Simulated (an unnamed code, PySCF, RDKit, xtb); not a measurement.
# C3H9Y: ranking a sample of isomers, part 2 of 2

Which of a sample of isomers of C3H9Y is the most stable in the gas at 298.15 K, and what are its properties? The sample is small against all isomers, and the most stable one of this formula need not be in it. One structure proposed beforehand is put among the starts (marked given), to see whether the search confirms or beats it.

xtb, the unnamed code and PySCF; isolated molecules. The steps go on from the part before.

### Step 11. c240b at CCSD(T)/def2-SVP

input.yaml

```yaml
crystal:
  periodic: [false, false, false]
  atoms:
    - {symbol: C, position_ang: [-0.477034, 2.726586, 0.249195]}
    - {symbol: C, position_ang: [0.690570, -0.879537, -0.036057]}
    - {symbol: C, position_ang: [-2.202598, 0.003484, 2.262322]}
    - {symbol: "Y", position_ang: [-1.178361, 0.498384, 0.221222]}
    - {symbol: H, position_ang: [-1.279276, 3.475238, 0.097551]}
    - {symbol: H, position_ang: [0.316640, 2.952996, -0.488680]}
    - {symbol: H, position_ang: [-0.043774, 2.948160, 1.245023]}
    - {symbol: H, position_ang: [0.480085, -1.962432, 0.058019]}
    - {symbol: H, position_ang: [1.246322, -0.739894, -0.983531]}
    - {symbol: H, position_ang: [1.408655, -0.638445, 0.773490]}
    - {symbol: H, position_ang: [-2.473549, -1.062202, 2.392180]}
    - {symbol: H, position_ang: [-3.112919, 0.595953, 2.478452]}
    - {symbol: H, position_ang: [-1.489447, 0.237288, 3.077963]}
basis:
  gaussian: {orbitals: def2-SVP}
correlation: {method: ccsd_t, frozen_orbitals: {H: 0, "Y": 0, C: 1}}
```

On the command line:

```console
$ dft run input.yaml --threads 2 --pin off --max-ram 5220MiB --events-out events.jsonl --progress --plain --runs-dir runs
```

Output (excerpt; [...] marks lines left out):

```text
Warning: RAYON_NUM_THREADS=2 ignored (pool sized by the plan → 2); use --threads N
Functional definition: HF
  name "HF"
[...]
1227 factors; integrals over basis functions are off by at most 1.2e-3 eV
[...]
mean field -4261.17260673 eV, -156.5952049707 hartree, gradient 1.7e-6 eV, S^2 0.000000; 0 other end points of the search recorded, 0 dependent functions left out
3 core orbitals not correlated: weight in the atoms' cores, before any rotation towards them, 1.000 or more for the frozen orbitals, at most 0.000 for the correlated occupied ones
reference -4261.17260673 eV, -156.5952049707 hartree; 16, 16 occupied and 99, 99 virtual orbitals, 1227 factors
second order -17.11374163 eV of doubles, -0.00000000 eV of singles
cycle   1  -18.14057886 eV  change    -1.0e0 eV  update   9.8e-2
[...]
cycle  10  -18.69180347 eV  change    2.8e-5 eV  update   2.4e-5
perturbative correction -0.54591601 eV, -0.0200620434 hartree
Total energy: -4280.41032621 eV, -157.3021781218 hartree
```

Wall time 22 s (2 threads of Arm Neoverse V2, shared host); peak memory 0.74 GiB.

### Step 12. The ranking

Energies in kcal/mol from c240a; G adds the thermal terms to the CCSD(T)/def2-SVP + MP2/def2-TZVPP - MP2/def2-SVP energy. The columns left of the relaxed level are at the tight-binding geometries.

```csv
label,SMILES,spin,r2SCAN-D4/def2-SVP,PBE0-D4/def2-SVP,HF/def2-SVP,MP2/def2-SVP,CCSD(T)/def2-SVP + MP2/def2-TZVPP - MP2/def2-SVP,G,share at equilibrium,T1
c240a,[CH3][Y]([CH3])[CH3] ‡,singlet,0.0,0.0,0.0,0.0,0.0,0.0,61.8 %,0.014
c240b,[CH3][Y]([CH3])[CH3] ‡,singlet,-0.3,0.2,0.1,0.0,0.3,0.3,38.2 %,0.014
c240bt,[CH3][Y]([CH3])[CH3] ‡,triplet,63.0,56.4,57.3,68.9,64.7,63.2,< 0.1 %,0.052
```

‡ marks the bonded skeleton alone, with all bonds drawn single: no Lewis structure was assigned that passes a check against the bond lengths.

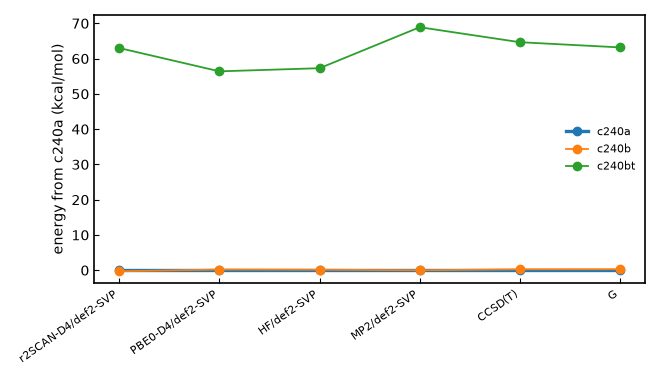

The finalists at each level, measured from c240a.

Lowest found: c240a, `[CH3][Y]([CH3])[CH3]` ‡, a singlet. Bond lengths: C1–Y4 2.336 Å, C2–Y4 2.336 Å, C3–Y4 2.336 Å, C1–H5 1.108 Å, C1–H6 1.108 Å, C1–H7 1.107 Å, C2–H8 1.108 Å, C2–H9 1.108 Å, C2–H10 1.107 Å, C3–H11 1.108 Å, C3–H12 1.108 Å, C3–H13 1.107 Å. Some angles: C1–Y4–C2 109.7°, C1–Y4–C3 110.0°, C2–Y4–C3 109.7°, Y4–C1–H5 115.1°, Y4–C1–H6 109.8°, Y4–C1–H7 112.6°, Y4–C2–H8 115.0°, Y4–C2–H9 109.3°, Y4–C2–H10 113.1°, Y4–C3–H11 115.0°.

```xyz
13

C    -0.6877    2.0075   -0.6153
C     1.6112   -0.2004    1.4926
C    -0.8150   -1.7985   -0.9882
Y     0.5700    0.0392   -0.5851
H    -0.2099    2.8621   -1.1348
H    -0.8732    2.3499    0.4219
H    -1.6812    1.8699   -1.0836
H     2.5953   -0.7092    1.4680
H     0.9710   -0.8164    2.1547
H     1.7647    0.7632    2.0147
H    -0.8046   -2.1739   -2.0309
H    -1.8684   -1.5311   -0.7740
H    -0.5721   -2.6623   -0.3399
```

‡ marks the bonded skeleton alone, with all bonds drawn single: no Lewis structure was assigned that passes a check against the bond lengths.

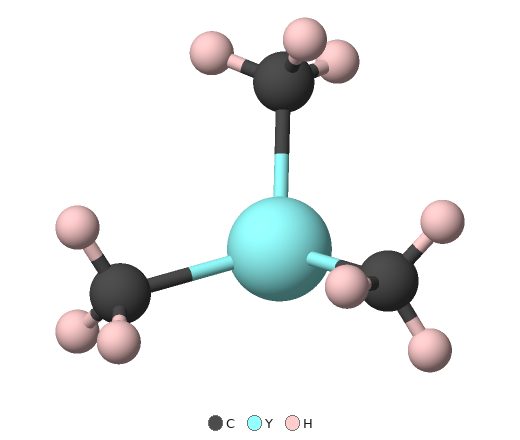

The lowest structure found, seen from a chosen angle (carbon dark grey, yttrium light teal, hydrogen pink).

### Step 13. Density, orbitals and dipole (PBE0/def2-TZVPD)

input.yaml

```yaml
crystal:
  periodic: [false, false, false]
  atoms:
    - {symbol: C, position_ang: [-0.687740, 2.007528, -0.615289]}
    - {symbol: C, position_ang: [1.611211, -0.200438, 1.492564]}
    - {symbol: C, position_ang: [-0.814958, -1.798535, -0.988184]}
    - {symbol: "Y", position_ang: [0.569957, 0.039169, -0.585145]}
    - {symbol: H, position_ang: [-0.209920, 2.862103, -1.134778]}
    - {symbol: H, position_ang: [-0.873249, 2.349880, 0.421944]}
    - {symbol: H, position_ang: [-1.681200, 1.869924, -1.083626]}
    - {symbol: H, position_ang: [2.595263, -0.709159, 1.467985]}
    - {symbol: H, position_ang: [0.971020, -0.816417, 2.154651]}
    - {symbol: H, position_ang: [1.764683, 0.763226, 2.014682]}
    - {symbol: H, position_ang: [-0.804598, -2.173903, -2.030870]}
    - {symbol: H, position_ang: [-1.868386, -1.531119, -0.774033]}
    - {symbol: H, position_ang: [-0.572073, -2.662260, -0.339911]}
basis:
  gaussian: {orbitals: def2-TZVPD}
hamiltonian: {xc: {name: PBE0}}
output: {forces: true, orbitals: {seedname: orbitals}}
```

On the command line:

```console
$ dft run input.yaml --threads 2 --pin off --max-ram 5220MiB --events-out events.jsonl --progress --plain --runs-dir runs
```

Output (excerpt; [...] marks lines left out):

```text
Warning: RAYON_NUM_THREADS=2 ignored (pool sized by the plan → 2); use --threads N
[... 2 set-up lines as earlier in the session ...]
[...]
1363 factors; their error is unknown
[...]
mean field -4296.71984877 eV, -157.9015420211 hartree, gradient 3.2e-5 eV, S^2 0.000000; 0 other end points of the search recorded, 0 dependent functions left out
[...]
reference -4296.71989465 eV, -157.9015437070 hartree; 19, 19 occupied and 213, 213 virtual orbitals, 1363 factors
Total energy: -4296.71989465 eV, -157.9015437070 hartree
Atom 0 at    -0.687740     2.007528    -0.615289 Å, force    -0.183559     0.284394     0.006115 eV/Å
Atom 1 at     1.611211    -0.200438     1.492564 Å, force     0.141272    -0.040640     0.302024 eV/Å
Atom 2 at    -0.814958    -1.798535    -0.988184 Å, force    -0.206203    -0.261555    -0.051957 eV/Å
Atom 3 at     0.569957     0.039169    -0.585145 Å, force    -0.007359     0.000150     0.006621 eV/Å
Atom 4 at    -0.209920     2.862103    -1.134778 Å, force    -0.119055    -0.205315     0.121013 eV/Å
Atom 5 at    -0.873249     2.349880     0.421944 Å, force     0.045617    -0.077089    -0.250993 eV/Å
Atom 6 at    -1.681200     1.869924    -1.083626 Å, force     0.246265     0.038239     0.110988 eV/Å
Atom 7 at     2.595263    -0.709159     1.467985 Å, force    -0.230723     0.126993     0.007699 eV/Å
Atom 8 at     0.971020    -0.816417     2.154651 Å, force     0.154677     0.142815    -0.154701 eV/Å
Atom 9 at     1.764683     0.763226     2.014682 Å, force    -0.031571    -0.234812    -0.127151 eV/Å
Atom 10 at    -0.804598    -2.173903    -2.030870 Å, force    -0.000121     0.084426     0.249007 eV/Å
Atom 11 at    -1.868386    -1.531119    -0.774033 Å, force     0.248873    -0.065619    -0.055430 eV/Å
Atom 12 at    -0.572073    -2.662260    -0.339911 Å, force    -0.058114     0.208014    -0.163236 eV/Å
Dipole moment:     0.603698     0.040285    -0.618672 e Å
```

Wall time 9 s (2 threads of Arm Neoverse V2, shared host); peak memory 0.59 GiB.

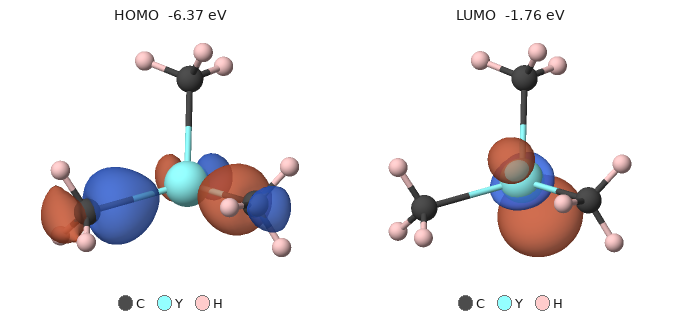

Frontier orbitals of this run, surfaces at ±0.2 Å^-3/2.

### Step 14. Electronic excitations (TD-PBE0/def2-SVPD)

An in-house driver calls PySCF's response routines at TD-PBE0/def2-SVPD; it has no typed input.

Output:

```text
coarse grid: 45792 points
cycle   1  E = -156.8167051948  dE = -4.657e+00  |g| = 1.697e+00  |ddm| = 6.149e+00
cycle   2  E = -156.8313927337  dE = -1.469e-02  |g| = 1.634e+00  |ddm| = 1.036e+01
cycle   3  E = -157.7425942533  dE = -9.112e-01  |g| = 2.879e-01  |ddm| = 8.916e+00
cycle   4  E = -157.7502734681  dE = -7.679e-03  |g| = 2.381e-01  |ddm| = 7.263e-01
cycle   5  E = -157.7662792509  dE = -1.601e-02  |g| = 1.971e-02  |ddm| = 3.513e-01
cycle   6  E = -157.7663935415  dE = -1.143e-04  |g| = 1.545e-03  |ddm| = 3.681e-02
cycle   7  E = -157.7663949804  dE = -1.439e-06  |g| = 5.414e-04  |ddm| = 9.095e-03
final grid: 96016 points
cycle   8  E = -157.7664283809  dE = -1.521e-07  |g| = 4.783e-04  |ddm| = 7.638e-03
cycle   9  E = -157.7664283778  dE =  3.078e-09  |g| = 5.059e-04  |ddm| = 1.622e-03
cycle  10  E = -157.7664284567  dE = -7.881e-08  |g| = 7.546e-05  |ddm| = 8.173e-04
cycle  11  E = -157.7664284583  dE = -1.607e-09  |g| = 6.653e-06  |ddm| = 1.020e-04
cycle  12  E = -157.7664284583  dE = -3.638e-11  |g| = 3.351e-06  |ddm| = 3.030e-05
converged SCF energy = -157.7664284583

Static polarisability (au): isotropic 87.778, principal 68.768 97.196 97.371

Singlet excitations
state   eV       nm        f      main configurations
  1   3.3360    371.7   0.00759   H->L 0.96
  2   3.3388    371.3   0.00735   H-1->L 0.96
  3   3.9526    313.7   0.02668   H-2->L 0.96
  4   4.4372    279.4   0.00028   H->L+1 0.48, H-1->L+2 0.31, H-1->L+1 0.10
  5   4.4815    276.7   0.00653   H-1->L+1 0.57, H->L+1 0.29
  6   4.4852    276.4   0.00874   H->L+2 0.81
  7   4.4882    276.2   0.00849   H-1->L+2 0.58, H-1->L+1 0.18, H->L+1 0.13
  8   5.0963    243.3   0.01608   H-2->L+1 0.84

Triplet excitations (Tamm-Dancoff, eV): 3.1726 3.1774 3.7658
```

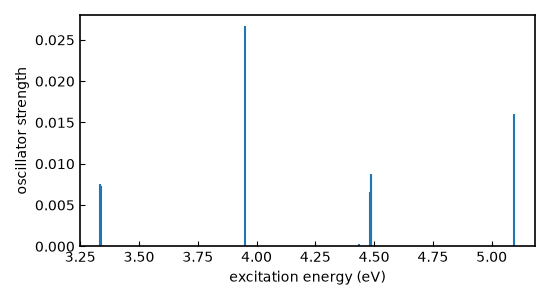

Vertical excitations as sticks.

The roots found:

```csv
excited state,energy (eV),strength
1,3.336,0.0076
2,3.339,0.0073
3,3.953,0.0267
4,4.437,0.0003
5,4.481,0.0065
6,4.485,0.0087
7,4.488,0.0085
8,5.096,0.0161
```

### Step 15. The cation at the same geometry (PBE0/def2-TZVPD)

input.yaml: that of step 13 with these lines changed.

```diff
@@ -18,3 +18,4 @@
   gaussian: {orbitals: def2-TZVPD}
-hamiltonian: {xc: {name: PBE0}}
-output: {forces: true, orbitals: {seedname: orbitals}}
+total_charge: 1
+magnetization: {spin_polarized: true, initial_magnetization: 1}
+hamiltonian: {xc: pbe0}
```

On the command line:

```console
$ dft run input.yaml --threads 2 --pin off --max-ram 5220MiB --events-out events.jsonl --progress --plain --runs-dir runs
```

Output:

```text
Warning: RAYON_NUM_THREADS=2 ignored (pool sized by the plan → 2); use --threads N
[... 2 set-up lines as earlier in the session ...]
  parameter a = 0.25
  parameter kappa = 0.804
  parameter beta = 0.06672455060314922
  exchange = (1 - a)*pbe_x(kappa = kappa, mu = beta*pi^2/3) + a*exact_x
  correlation = pbe_c(beta = beta)
1363 factors; their error is unknown
mean field evaluation 1: about -4265.1425 eV, gradient 7.1e1 eV
mean field evaluation 2: about -4221.3672 eV, gradient 9.5e1 eV
mean field evaluation 4: about -4286.2226 eV, gradient 2.0e1 eV
mean field evaluation 8: about -4288.5093 eV, gradient 5.0e-1 eV
mean field evaluation 16: about -4288.4444 eV, gradient 3.9e0 eV
mean field evaluation 32: about -4288.1529 eV, gradient 6.4e0 eV
mean field evaluation 64: about -4288.4985 eV, gradient 5.8e-1 eV
mean field -4288.53931118 eV, -157.6009128095 hartree, gradient 3.7e-6 eV, S^2 0.762881; 10 other end points of the search recorded, 0 dependent functions left out
reference -4288.53935257 eV, -157.6009143306 hartree; 19, 18 occupied and 213, 214 virtual orbitals, 1363 factors
Total energy: -4288.53935257 eV, -157.6009143306 hartree
```

It took 69 s on 2 threads of Arm Neoverse V2, shared host; peak memory 0.73 GiB.

Difference from the parent: 8.18 eV.

### Step 16. The anion at the same geometry (PBE0/def2-TZVPD)

input.yaml: that of step 15 with these lines changed.

```diff
@@ -17,5 +17,11 @@
 basis:
-  gaussian: {orbitals: def2-TZVPD}
-total_charge: 1
-magnetization: {spin_polarized: true, initial_magnetization: 1}
-hamiltonian: {xc: pbe0}
+  gaussian:
+    orbitals: def2-TZVPD
+total_charge: -1
+magnetization:
+  spin_polarized: true
+  initial_magnetization: 1
+hamiltonian:
+  xc: {name: PBE0}
+scf:
+  lower_state_search: off
```

On the command line:

```console
$ dft run input.yaml --threads 2 --pin off --max-ram 5220MiB --events-out events.jsonl --progress --plain --runs-dir runs
```

Output (excerpt; [...] marks lines left out):

```text
Warning: RAYON_NUM_THREADS=2 ignored (pool sized by the plan → 2); use --threads N
[... 2 set-up lines as earlier in the session ...]
[...]
1363 factors; their error is unknown
[...]
mean field -4297.36908949 eV, -157.9254011774 hartree, gradient 6.9e-6 eV, S^2 0.750374; 0 other end points of the search recorded, 0 dependent functions left out
reference -4297.36914540 eV, -157.9254032320 hartree; 20, 19 occupied and 212, 213 virtual orbitals, 1363 factors
Total energy: -4297.36914540 eV, -157.9254032320 hartree
Checks for a lower state left out: stability, starts, cluster_reference, orbital_swaps, neighbouring_geometries, increment
```

Run time: 8.4 s. Hardware: 2 threads of Arm Neoverse V2, shared host; peak memory 0.65 GiB.

Parent less the species with the added electron: 0.65 eV.

### Step 17. The triplet at the same geometry (PBE0/def2-TZVPD)

input.yaml

```yaml
crystal:
  periodic: [false, false, false]
  atoms:
    - symbol: C
      position_ang: [-0.687740, 2.007528, -0.615289]
    - symbol: C
      position_ang: [1.611211, -0.200438, 1.492564]
    - symbol: C
      position_ang: [-0.814958, -1.798535, -0.988184]
    - symbol: "Y"
      position_ang: [0.569957, 0.039169, -0.585145]
    - symbol: H
      position_ang: [-0.209920, 2.862103, -1.134778]
    - symbol: H
      position_ang: [-0.873249, 2.349880, 0.421944]
    - symbol: H
      position_ang: [-1.681200, 1.869924, -1.083626]
    - symbol: H
      position_ang: [2.595263, -0.709159, 1.467985]
    - symbol: H
      position_ang: [0.971020, -0.816417, 2.154651]
    - symbol: H
      position_ang: [1.764683, 0.763226, 2.014682]
    - symbol: H
      position_ang: [-0.804598, -2.173903, -2.030870]
    - symbol: H
      position_ang: [-1.868386, -1.531119, -0.774033]
    - symbol: H
      position_ang: [-0.572073, -2.662260, -0.339911]
basis:
  gaussian:
    orbitals: def2-TZVPD
hamiltonian:
  xc: pbe0
magnetization:
  spin_polarized: true
  initial_magnetization: 2
total_charge: 0
```

On the command line:

```console
$ dft run input.yaml --threads 2 --pin off --max-ram 5220MiB --events-out events.jsonl --progress --plain --runs-dir runs
```

Output (excerpt; [...] marks lines left out):

```text
Warning: RAYON_NUM_THREADS=2 ignored (pool sized by the plan → 2); use --threads N
[... 7 set-up lines as earlier in the session ...]
1363 factors; their error is unknown
mean field evaluation 1: about -4277.4659 eV, gradient 5.8e1 eV
mean field evaluation 2: about -4259.2549 eV, gradient 7.3e1 eV
mean field evaluation 4: about -4290.9231 eV, gradient 2.1e1 eV
mean field evaluation 8: about -4293.5662 eV, gradient 3.6e-1 eV
mean field evaluation 16: about -4293.5661 eV, gradient 2.9e-1 eV
mean field evaluation 32: about -4293.5664 eV, gradient 3.3e-5 eV
mean field evaluation 64: about -4292.9261 eV, gradient 3.0e0 eV
mean field -4293.56641456 eV, -157.7856554513 hartree, gradient 1.2e-5 eV, S^2 2.009237; 7 other end points of the search recorded, 0 dependent functions left out
reference -4293.56647502 eV, -157.7856576732 hartree; 20, 18 occupied and 212, 214 virtual orbitals, 1363 factors
Total energy: -4293.56647502 eV, -157.7856576732 hartree
```

Wall time 50 s (2 threads of Arm Neoverse V2, shared host); peak memory 0.73 GiB.

It lies 3.15 eV above the singlet.

### Step 18. Outcome

What follows sums up all 2 parts.

| quantity | value |
| --- | --- |
| lowest structure found | [CH3][Y]([CH3])[CH3] ‡, singlet |
| next finalist | [CH3][Y]([CH3])[CH3] ‡, singlet, 0.3 kcal/mol higher in G |
| share at equilibrium, among the finalists | 61.8 % |
| funnel | 10 starts, 5 minima at GFN2-xTB, 5 screening runs, 3 relaxed, 3 ranked |
| dipole moment (PBE0/def2-TZVPD) | 4.16 D |
| HOMO energy (PBE0/def2-TZVPD) | -6.37 eV |
| LUMO energy (PBE0/def2-TZVPD) | -1.76 eV |
| HOMO–LUMO gap (PBE0/def2-TZVPD) | 4.61 eV |
| lowest excitation (TD-PBE0/def2-SVPD) | 3.34 eV (f = 0.008) |
| lowest triplet excitation, same level, Tamm-Dancoff | 3.17 eV |
| vertical ionisation energy | 8.18 eV |
| vertical electron affinity | 0.65 eV |
| vertical triplet less singlet | +3.15 eV |

**Reading.** `[CH3][Y]([CH3])[CH3]` ‡ comes out lowest. The next finalist is drawn with the same bonds. At 0.3 kcal/mol the two aren't resolved. r2SCAN-D4/def2-SVP, PBE0-D4/def2-SVP, HF/def2-SVP and MP2/def2-SVP already put its bonding pattern lowest among the structures in one piece. A large T1 diagnostic among the finalists warns that one reference determinant may not suffice. It concerns: the finalist [CH3][Y]([CH3])[CH3] ‡ (triplet). Spin-orbit coupling, which matters for elements this heavy, is left out. The structure proposed beforehand is the winner. Lowest found is not proven lowest: the search is finite, and each finalist counts with one conformer. Only 1 drawn pattern was tried, so whole families of isomers are missing, and the result ranks this sample alone.

‡ marks the bonded skeleton alone, with all bonds drawn single: no Lewis structure was assigned that passes a check against the bond lengths.
